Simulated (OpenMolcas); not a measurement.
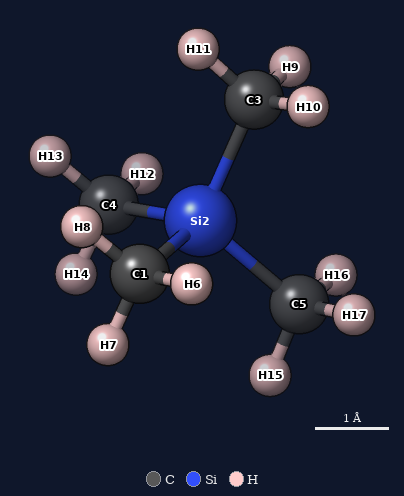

Figure 1. The input geometry (ball-and-stick view, seen on its broad side; atoms are numbered from 1 in the order of the input).

## Single-point calculation, with input and output: C₄H₁₂Si (part 1 of 3)

C₄H₁₂Si, SMILES C[Si](C)(C)C, computed with CASSCF/ANO-R1, sfX2C (OpenMolcas 26.06).

The geometry comes from this level: PBE0-D4/def2-TZVP.

### What the program printed
```
--- Start Module: gateway ---

                                              &GATEWAY

                       available to each process: 1.9 GB of memory, 1 thread

++    Symmetry information:
      ---------------------

                    Character Table for C1

                             E
                    a        1  x, y, xy, Rz, z, xz, Ry, yz, Rx, I
--

++    Basis set information:
      ----------------------

      Basis set label: C.ANO-R...2S1P.

      Electronic valence basis set:
      ------------------
      Associated Effective Charge   6.000000 au
      Associated Actual Charge      6.000000 au
      Nuclear Model: Finite nucleus - Gaussian distribution
        Gaussian exponent, Xi/bohr**(-2):  6.80775E+08

      Shell  nPrim  nBasis  Cartesian Spherical Contaminant
         s      12       2        X
         p       7       1        X

      Basis set label: SI.ANO-R...3S2P.

      Electronic valence basis set:
      ------------------
      Associated Effective Charge  14.000000 au
      Associated Actual Charge     14.000000 au
      Nuclear Model: Finite nucleus - Gaussian distribution
        Gaussian exponent, Xi/bohr**(-2):  4.34677E+08

      Shell  nPrim  nBasis  Cartesian Spherical Contaminant
         s      16       3        X
         p      11       2        X

      Basis set label: C.ANO-R...2S1P.

      Electronic valence basis set:
      ------------------
      Associated Effective Charge   6.000000 au
      Associated Actual Charge      6.000000 au
      Nuclear Model: Finite nucleus - Gaussian distribution
        Gaussian exponent, Xi/bohr**(-2):  6.80775E+08

      Shell  nPrim  nBasis  Cartesian Spherical Contaminant
         s      12       2        X
         p       7       1        X

      Basis set label: H.ANO-R...1S.

      Electronic valence basis set:
      ------------------
      Associated Effective Charge   1.000000 au
      Associated Actual Charge      1.000000 au
      Nuclear Model: Finite nucleus - Gaussian distribution
        Gaussian exponent, Xi/bohr**(-2):  2.12482E+09

      Shell  nPrim  nBasis  Cartesian Spherical Contaminant
         s       7       1        X
--

++    Molecular structure info:
      -------------------------

                    ************************************************
                    **** Cartesian Coordinates / bohr, angstrom ****
                    ************************************************

     Center  Label                x              y              z                     x              y              z
        1      C1              -0.697819       1.622670      -3.073299             -0.369270       0.858680      -1.626320
        2      SI2             -0.000076       0.000057       0.000094             -0.000040       0.000030       0.000050
        3      C3               3.064833       1.210615       1.306424              1.621840       0.640630       0.691330
        4      C4               0.243435      -3.495143      -0.538251              0.128820      -1.849550      -0.284830
        5      C5              -2.610468       0.661895       2.305201             -1.381400       0.350260       1.219860
        6      H6              -0.849356       3.667826      -2.819944             -0.449460       1.940930      -1.492250
        7      H7              -2.478470       0.955408      -3.881932             -1.311550       0.505580      -2.054230
        8      H8               0.793742       1.269348      -4.459054              0.420030       0.671710      -2.359630
        9      H9               3.525700       0.293493       3.099850              1.865720       0.155310       1.640370
       10      H10              2.979078       3.247192       1.645233              1.576460       1.718340       0.870620
       11      H11              4.625275       0.855611      -0.000794              2.447590       0.452770      -0.000420
       12      H12              0.648781      -4.495110       1.223995              0.343320      -2.378710       0.647710
       13      H13              1.753987      -3.940627      -1.876026              0.928170      -2.085290      -0.992750
       14      H14             -1.518660      -4.256948      -1.302777             -0.803640      -2.252680      -0.689400
       15      H15             -4.425380      -0.024302       1.594532             -2.341810      -0.012860       0.843790
       16      H16             -2.255766      -0.261255       4.119527             -1.193700      -0.138250       2.179960
       17      H17             -2.798779       2.689326       2.657257             -1.481050       1.423130       1.406160

                    *************************************************
                    **** InterNuclear Distances / bohr, angstrom ****
                    *************************************************

     Atom centers         bohr        angstrom
    6 H6        1 C1      2.066337        1.093458
    7 H7        1 C1
   10 H10       3 C3
   11 H11       3 C3
   12 H12       4 C4
   14 H14       4 C4
   15 H15       5 C5
   16 H16       5 C5
    8 H8        1 C1      2.066366        1.093474
    9 H9        3 C3
   13 H13       4 C4
   17 H17       5 C5
   14 H14      13 H13     3.337497        1.766128
   16 H16      15 H15
    7 H7        6 H6      3.337513        1.766136
    8 H8        7 H7
   10 H10       9 H9
   11 H11       9 H9
   11 H11      10 H10
   13 H13      12 H12
   17 H17      15 H15
   17 H17      16 H16
    8 H8        6 H6      3.337528        1.766144
   14 H14      12 H12
    2 SI2       1 C1      3.544781        1.875817
    4 C4        2 SI2
    3 C3        2 SI2     3.544801        1.875828
    5 C5        2 SI2
    7 H7        2 SI2     4.703749        2.489117
    8 H8        2 SI2
   12 H12       2 SI2     4.703767        2.489126
   17 H17       2 SI2
   13 H13       2 SI2     4.703780        2.489133
    9 H9        2 SI2     4.703792        2.489140
   10 H10       2 SI2
   14 H14       2 SI2
   11 H11       2 SI2     4.703811        2.489150
   15 H15       2 SI2     4.703843        2.489167
   16 H16       2 SI2
    6 H6        2 SI2     4.703874        2.489183
--

            Nuclear Potential Energy            246.39584828 au

--- Stop Module: gateway /rc=_RC_ALL_IS_WELL_ ---

--- Start Module: seward ---

                                              &SEWARD

                       available to each process: 1.9 GB of memory, 1 thread

               SEWARD will generate:
                  Multipole Moment integrals up to order  2
                  Kinetic Energy integrals
                  Nuclear Attraction integrals (finite nuclei - Gaussian type)
                  One-Electron Hamiltonian integrals
                  Velocity integrals
                  Relativistic X2C integrals
                  Orbital angular momentum around ( -0.0000   0.0000   0.0000 )
                  Velocity quadrupole around ( -0.0000   0.0000   0.0000 )
                  Atomic mean-field integrals
                  Two-Electron Repulsion integrals

                   Integrals are discarded if absolute value <: 1.00E-14
                   Integral cutoff threshold is set to       <: 1.00E-16

            Nuclear Potential Energy            246.39584828 au

      Basis set specifications :
      Symmetry species         a
      Basis functions           41

--- Stop Module: seward /rc=_RC_ALL_IS_WELL_ ---
--- Module seward spent 5 seconds ---

--- Start Module: rasscf ---

                                              &RASSCF

                       available to each process: 1.9 GB of memory, 1 thread

      Header of the ONEINT file:
      --------------------------

      OrdInt status: non-squared

      Cartesian coordinates in angstrom:
      -----------------------------------------------------
      No.  Label        X            Y            Z
      -----------------------------------------------------
       1   C1        -0.36927000   0.85868000  -1.62632000
       2   SI2       -0.00004000   0.00003000   0.00005000
       3   C3         1.62184000   0.64063000   0.69133000
       4   C4         0.12882000  -1.84955000  -0.28483000
       5   C5        -1.38140000   0.35026000   1.21986000
       6   H6        -0.44946000   1.94093000  -1.49225000
       7   H7        -1.31155000   0.50558000  -2.05423000
       8   H8         0.42003000   0.67171000  -2.35963000
       9   H9         1.86572000   0.15531000   1.64037000
      10   H10        1.57646000   1.71834000   0.87062000
      11   H11        2.44759000   0.45277000  -0.00042000
      12   H12        0.34332000  -2.37871000   0.64771000
      13   H13        0.92817000  -2.08529000  -0.99275000
      14   H14       -0.80364000  -2.25268000  -0.68940000
      15   H15       -2.34181000  -0.01286000   0.84379000
      16   H16       -1.19370000  -0.13825000   2.17996000
      17   H17       -1.48105000   1.42313000   1.40616000
      -----------------------------------------------------
      Nuclear repulsion energy =  246.39584828

++    Wave function specifications:
      -----------------------------

      Number of closed shell electrons          48
      Number of electrons in active shells       2
      Max number of holes in RAS1 space          0
      Max nr of electrons in RAS3 space          0
      Number of inactive orbitals               24
      Number of active orbitals                  2
      Number of secondary orbitals              15
      Spin quantum number                      0.0
      State symmetry                             1
--

++    Orbital specifications:
      -----------------------

      Symmetry species                           1
                                                 a
      Frozen orbitals                            0
      Inactive orbitals                         24
      Active orbitals                            2
      RAS1 orbitals                              0
      RAS2 orbitals                              2
      RAS3 orbitals                              0
      Secondary orbitals                        15
      Deleted orbitals                           0
      Number of basis functions                 41
--

++    CI expansion specifications:
      ----------------------------

      Number of CSFs                             3
      Number of spin combinations                3
      Number of determinants                     4
      Number of root(s) required                 1
      Root chosen for geometry opt.              1
      CI root used                               1

      highest root included in the CI            1
      max. size of the explicit Hamiltonian      3
--

++    Optimization specifications:
      ----------------------------

      RASSCF algorithm: Conventional
      Maximum number of macro iterations       200
      Maximum number of SX iterations          100
      Threshold for RASSCF energy            1.000E-08
      Threshold for max MO rotation          1.000E-01
      Threshold for max BLB element          1.000E-04
      Level shift parameter                  5.000E-01
      Make Quasi-Newton update
--

      The MO-coefficients are taken from the file:
      step1.LocOrb
      Title:Localised orbitals

      Total molecular charge    0.00

      Molecular orbitals exchanged:
        In symmetry  1 :  14  25
        In symmetry  1 :  26  33

      ************************************************************************************************************************
      *                                            Wave function control section                                             *
      ************************************************************************************************************************

                                         RASSCF iterations: Energy and convergence statistics
                                         ----------------------------------------------------

          iter iter root      energy       change     param      element    value   shift minimum  type update hh:mm:ss
 Nr of preliminary CI iterations:   1
        1   1    9    1  -447.14336283    0.00E+00  -7.14E-02    7  25 1  2.37E-03*  0.00   0.00    SX    NO    0:00:00
        2   1    8    1  -447.14499341   -1.63E-03*  1.66E-02   25  41 1  1.23E-03*  0.00   0.00    SX    NO    0:00:00
        3   1    8    1  -447.14511135   -1.18E-04*  6.66E-03   18  33 1 -6.64E-04*  0.00   0.00    SX    NO    0:00:00
        4   1    7    1  -447.14513534   -2.40E-05*  3.95E-03   14  26 1  1.88E-04*  0.00   0.00    SX    NO    0:00:00
        5   1    7    1  -447.14514250   -7.15E-06*  5.73E-03   18  33 1 -1.55E-04*  0.00   2.50    LS   YES    0:00:00
        6   1    7    1  -447.14514649   -3.99E-06* -2.17E-03   22  30 1 -4.56E-04*  0.00   1.02    QN   YES    0:00:00
        7   1    6    1  -447.14514779   -1.30E-06* -1.85E-03   18  33 1  1.05E-04*  0.00   1.28    QN   YES    0:00:00
        8   1    6    1  -447.14514830   -5.06E-07*  6.46E-04   14  26 1 -5.42E-05   0.00   1.34    QN   YES    0:00:00
        9   1    5    1  -447.14514836   -6.12E-08* -1.42E-04   18  33 1  2.68E-05   0.00   1.14    QN   YES    0:00:00
       10   1    5    1  -447.14514837   -6.30E-09   6.33E-05   25  39 1  7.80E-06   0.00   1.26    QN   YES    0:00:00
      Convergence after 10 iterations
       11   1    5    1  -447.14514837   -7.09E-10   6.33E-05   13  38 1 -1.11E-06   0.00   1.26    QN   YES    0:00:00

      ************************************************************************************************************************
                                                      Wave function printout:
                       occupation of active orbitals, and spin coupling of open shells (u,d: Spin up or down)
      ************************************************************************************************************************

      Note: transformation to natural orbitals
      has been made, which may change the order of the CSFs.

      printout of CI-coefficients larger than  0.05 for root  1
      energy=    -447.145148
      conf/sym  11     Coeff  Weight
             1  20   0.99559 0.99121
             3  02  -0.09377 0.00879

      Natural orbitals and occupation numbers for root  1
      sym 1:   1.982414   0.017586

      ************************************************************************************************************************
      *                                                    Final results                                                     *
      ************************************************************************************************************************

++    Final optimization conditions:
      ------------------------------

      Average CI energy                            -447.14514837
      RASSCF energy for state  1                   -447.14514837
      Super-CI energy                                -0.00000000
      RASSCF energy change                           -0.00000000
      Max change in MO coefficients               1.162E-04
      Max non-diagonal density matrix element     6.329E-05
      Maximum BLB matrix element                 -1.106E-06
      (orbital pair  13,  38 in symmetry   1)
      Norm of electronic gradient            4.527E-06
--

      Final state energy(ies):
      ------------------------

::    RASSCF root number  1 Total energy:   -447.14514837
      Von Neumann Entropy (Root   1) =  0.07268

      Mulliken population analysis for root number:  1
      -----------------------------------------------

++    Molecular charges:
      ------------------

      Mulliken charges per centre
      ---------------------------

                C1      SI2     C3      C4      C5      H6      H7      H8      H9      H10     H11     H12
      Total    7.0283 12.8636  7.0370  7.0370  7.0370  0.7474  0.7474  0.7474  0.7504  0.7506  0.7506  0.7504

      N-E     -1.0283  1.1364 -1.0370 -1.0370 -1.0370  0.2526  0.2526  0.2526  0.2496  0.2494  0.2494  0.2496

                H13     H14     H15     H16     H17
      Total    0.7506  0.7506  0.7506  0.7504  0.7506

      N-E      0.2494  0.2494  0.2494  0.2496  0.2494

      Total electronic charge=   50.000000

      Total            charge=   -0.000000
--

      Expectation values of various properties for root number:  1
      -----------------------------------------------------------

++    Molecular properties:
      ---------------------

      Charge (e):
                      =   -0.0000
      Dipole Moment (debye):
      Origin of the operator (angstrom)=   -0.0000    0.0000    0.0000
                   X= -2.2888E-02               Y=  5.2843E-02               Z= -9.9646E-02           Total=  1.1509E-01
      Quadrupole Moment (debye*angstrom):
      Origin of the operator (angstrom)=   -0.0000    0.0000    0.0000
                  XX= -5.9330E+01              XY= -2.3296E-02              XZ=  4.3915E-02              YY= -5.9287E+01
                  YZ= -1.0266E-01              ZZ= -5.9146E+01
      In traceless form (debye*angstrom)
                  XX= -1.1405E-01              XY= -3.4944E-02              XZ=  6.5873E-02              YY= -4.8174E-02
                  YZ= -1.5400E-01              ZZ=  1.6222E-01
--

      LoProp population analysis for root number:  1
      -----------------------------------------------

++    LoProp analysis:
      ----------------

++    Static properties:
      ------------------

      LoProp Charges per center

                   C1       SI2      C3       C4       C5       H6       H7       H8       H9       H10
      Nuclear      6.0000  14.0000   6.0000   6.0000   6.0000   1.0000   1.0000   1.0000   1.0000   1.0000
      Electronic  -6.8861 -13.0675  -6.8937  -6.8937  -6.8937  -0.7787  -0.7787  -0.7787  -0.7809  -0.7811

      Total       -0.8861   0.9325  -0.8937  -0.8937  -0.8937   0.2213   0.2213   0.2213   0.2191   0.2189

                   H11      H12      H13      H14      H15      H16      H17
      Nuclear      1.0000   1.0000   1.0000   1.0000   1.0000   1.0000   1.0000
      Electronic  -0.7811  -0.7809  -0.7811  -0.7811  -0.7811  -0.7809  -0.7811

      Total        0.2189   0.2191   0.2189   0.2189   0.2189   0.2191   0.2189
--

      Natural Bond Order analysis for root number:  1
```

Timing: the OpenMolcas run behind this (17 atoms in its input) took 30 s on one thread of Intel Xeon Platinum 8259CL (Skylake/Cascade Lake). Launch command: `pymolcas step2.input > step2.log`. The host was shared with other jobs, which can slow a run.
